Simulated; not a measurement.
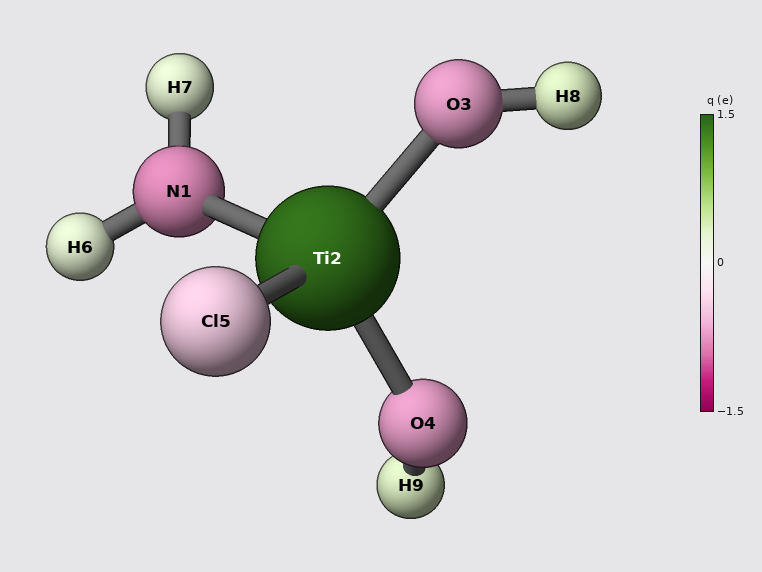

Atoms are coloured by their Mulliken charges. Charge 0, singlet. Computed geometry: PBE0-D4/def2-TZVP optimisation. Level of theory: RKS PBE0-D4/def2-TZVP.

Which atom carries the highest charge (most positive or least negative)?

Answer. Ti2 (1.40 e).

And the lowest?

Answer. N1 (−0.78 e).

Give the Mulliken charges atom by atom.

| atom | value (e) |
| --- | --- |
| N1 | −0.78 |
| Ti2 | 1.40 |
| O3 | −0.69 |
| O4 | −0.69 |
| Cl5 | −0.42 |
| H6 | 0.25 |
| H7 | 0.26 |
| H8 | 0.34 |
| H9 | 0.34 |

Mulliken values depend strongly on the basis set and can even reverse the polarity of a bond.

Run time: the PBE0-D4/def2-TZVP relaxation behind this (9 atoms in its input) needed 15 s on one NVIDIA H100 GPU, with 2 threads of AMD EPYC 7R13. The host and GPU were shared with other jobs. The program was a development build.
